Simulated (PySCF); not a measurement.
**doublet PH+ at 5 levels**

Wanted: a comparison of 5 runs (UHF/STO-3G, UHF/3-21G, UB3LYP/6-31G*, USCS-MP2/cc-pVTZ, UCCSDT/cc-pVTZ) of doublet PH+. The job is set up through a Python script.

The calculation is run with PySCF 2.14.0.

## (1) Starting point

PH+ has 2 atoms, charge +1, and is taken as a doublet. SMILES of the parent species: `[PH]`. Geometry: relaxed at GFN2-xTB. That shape belongs to the parent species and isn't relaxed for this state.

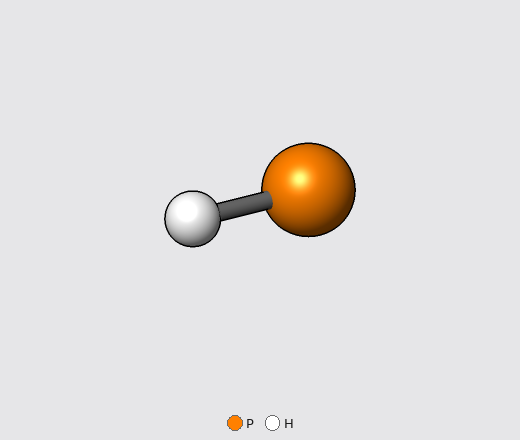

Viewed from a chosen angle; phosphorus orange, hydrogen white.

## (2) A single-point energy at UHF/STO-3G (run 1)

run.py reads:

```python
from pyscf import gto, scf

mol = gto.M(
    atom=[
    ('P', (0.000000, 0.000000, 0.000000)),
    ('H', (0.000000, 0.000000, 1.399070)),
],
    basis='sto-3g',
    spin=1,
    max_memory=1860,
    charge=1,
    verbose=4,
)

hf = scf.UHF(mol)
hf.conv_tol = 1e-10
hf.kernel()
if not hf.converged:
    hf = hf.newton().run(hf.mo_coeff, hf.mo_occ)

etot = hf.e_tot
print('E(%s) = %.9f' % ('HF', etot))
```

Started as:

```
$ OMP_NUM_THREADS=1 python run.py
```

The program printed:

```text
PySCF version 2.14.0

[INPUT] num. atoms = 2
[INPUT] num. electrons = 15
[INPUT] charge = 1
[INPUT] spin (= nelec alpha-beta = 2S) = 1
[INPUT] symmetry False subgroup None
[INPUT] Mole.unit = angstrom
[INPUT] Symbol           X                Y                Z      unit          X                Y                Z       unit  Magmom
[INPUT]  1 P      0.000000000000   0.000000000000   0.000000000000 AA    0.000000000000   0.000000000000   0.000000000000 Bohr   0.0
[INPUT]  2 H      0.000000000000   0.000000000000   1.399070000000 AA    0.000000000000   0.000000000000   2.643859129095 Bohr   0.0

nuclear repulsion = 5.67352467267542
number of shells = 6
number of NR pGTOs = 30
number of NR cGTOs = 10
basis = sto-3g
ecp = {}

[... 18 lines left out ...]
[... the frontier-level lines of each cycle are left out ...]
[... 36 lines left out ...]
converged SCF energy = -337.189563771062  <S^2> = 0.75301957  2S+1 = 2.0030173
E(HF) = -337.189563771
```

Wall time 0.64 s (1 thread of Arm Neoverse V1, shared host); peak memory 0.099 GiB.

## (3) The energy at UHF/3-21G (run 2)

calc.py reads:

```python
from pyscf import gto

mol = gto.M(
    atom='P 0.000000 0.000000 0.000000; H 0.000000 0.000000 1.399070',
    charge=1,
    basis='3-21g',
    verbose=4,
    max_memory=1860,
    spin=1,
)

hf = mol.UHF()
hf.conv_tol = 1e-10
hf.kernel()
if not hf.converged:
    hf = hf.newton().run(hf.mo_coeff, hf.mo_occ)

e_final = hf.e_tot
print('E = %.10f Eh' % e_final)
```

Started as:

```
$ OMP_NUM_THREADS=1 python calc.py
```

The program printed:

```text
PySCF version 2.14.0

[INPUT] num. atoms = 2
[INPUT] num. electrons = 15
[INPUT] charge = 1
[INPUT] spin (= nelec alpha-beta = 2S) = 1
[INPUT] symmetry False subgroup None
[INPUT] Mole.unit = angstrom
[INPUT] Symbol           X                Y                Z      unit          X                Y                Z       unit  Magmom
[INPUT]  1 P      0.000000000000   0.000000000000   0.000000000000 AA    0.000000000000   0.000000000000   0.000000000000 Bohr   0.0
[INPUT]  2 H      0.000000000000   0.000000000000   1.399070000000 AA    0.000000000000   0.000000000000   2.643859129095 Bohr   0.0

nuclear repulsion = 5.67352467267542
number of shells = 9
number of NR pGTOs = 30
number of NR cGTOs = 15
basis = 3-21g
ecp = {}

[... 18 lines left out ...]
[... the frontier-level lines of each cycle are left out ...]
[... 40 lines left out ...]
converged SCF energy = -339.18951586508  <S^2> = 0.75278734  2S+1 = 2.0027854
E = -339.1895158651 Eh
```

Wall time 0.78 s (1 thread of Arm Neoverse V1, shared host); peak memory 0.12 GiB.

Runs 3 to 4 aren't shown in full; the table further down has their settings and results.

## (4) The energy at UCCSDT/cc-pVTZ (run 5)

geometry.xyz reads:

```xyz
2

P      0.000000     0.000000     0.000000
H      0.000000     0.000000     1.399070
```

calc.py reads:

```python
from pyscf import gto, scf, cc

molecule = gto.M(
    atom='geometry.xyz',
    basis='cc-pvtz',
    charge=1,
    max_memory=1860,
    verbose=3,
    spin=1,
)

mf = scf.UHF(molecule)
mf.conv_tol = 1e-10
mf.kernel()
if not mf.converged:
    mf = mf.newton().run(mf.mo_coeff, mf.mo_occ)

mycc = cc.CCSDT(mf, frozen=5)
mycc.kernel()
energy = mycc.e_tot
print(f'total energy: {energy:.8f} hartree')
```

Started as:

```
$ OMP_NUM_THREADS=1 python calc.py
```

The program printed:

```text
converged SCF energy = -340.942676971421  <S^2> = 0.76668036  2S+1 = 2.0166114
_make_eris_incore_UCCSDT

WARN: A large `blksize_v_aaa` is being used, which may cause large memory consumption
      for storing contraction intermediates. If memory is sufficient, consider using
      `pyscf.cc.uccsdt_highm.UCCSDT` instead.

WARN: A large `blksize_v_aab` is being used, which may cause large memory consumption
      for storing contraction intermediates. If memory is sufficient, consider using
      `pyscf.cc.uccsdt_highm.UCCSDT` instead.

UCCSDT converged
E(UCCSDT) = -341.0615769103223   E_corr = -0.1188999389010522
E_corr(same-spin) = -0.013251553733916
E_corr(oppo-spin) = -0.105648385167136
total energy: -341.06157691 hartree
```

Wall time 25 s (1 thread of Arm Neoverse V1, shared host); peak memory 0.44 GiB.

## (5) Overview of the runs

| run | level | integration grid | frozen core orbitals | energy (Eh) | HOMO energy (eV) | LUMO energy (eV) | ⟨S²⟩ | wall time |
| --- | --- | --- | --- | --- | --- | --- | --- | --- |
| 1 | UHF/STO-3G | – | – | -337.189564 | -18.21 | -6.53 | 0.753 | 0.64 s |
| 2 | UHF/3-21G | – | – | -339.189516 | -19.21 | -9.26 | 0.753 | 0.78 s |
| 3 | UB3LYP/6-31G* (spherical functions) | 5 | – | -341.500521 | -15.60 | -13.36 | 0.753 | 2.1 s |
| 4 | USCS-MP2/cc-pVTZ | – | 5 | -341.040030 | -19.28 | -8.91 | 0.767 | 0.97 s |
| 5 | UCCSDT/cc-pVTZ | – | 5 | -341.061577 | -19.28 | -8.91 | 0.767 | 25 s |

## (6) Results

| quantity | value |
| --- | --- |
| run 5: total energy | -341.06158 Eh |
| run 5: HOMO energy (Hartree–Fock orbitals) (highest over α and β) | -19.28 eV |
| run 5: LUMO energy (Hartree–Fock orbitals) (lowest over α and β) | -8.91 eV |
| run 5: correlation energy (5 core orbitals frozen) | -118.9 mEh |
| run 5: ⟨S²⟩ of the reference determinant | 0.767 |
| run 5: T1 diagnostic | 0.015 |

**Reading.** In run 1 the basis is minimal, so the values are rough. All runs together took 30 s, the longest 25 s.
